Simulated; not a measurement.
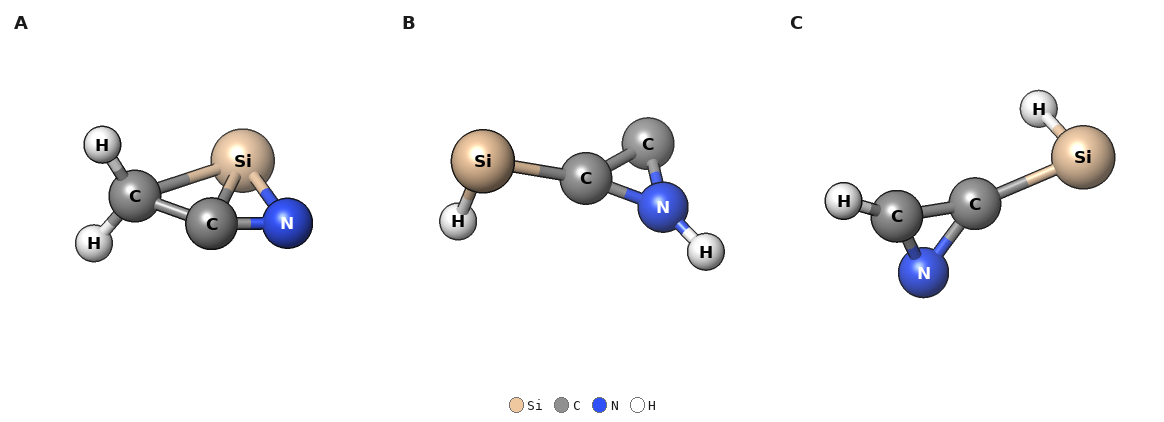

3 stationary structures of one formula. State: charge +1, singlet. Geometries: PBE0-D4/def2-TZVP. Electronic energies: PBE0-D4/def2-TZVP, without zero-point energy. No frequency run is at hand to confirm each as a minimum.

Which is lowest in energy, and by how much?

Answer. A is lowest (Cs); C lies 2.395 eV above it (C1), B lies 3.826 eV above it (C1).

Timing: 3 timed runs behind this (PBE0-D4/def2-TZVP; inputs of 6 atoms) took 20 to 24 s of wall time each, on 2 threads of Arm Neoverse V2. The hosts were shared with other jobs. The program was a development build.
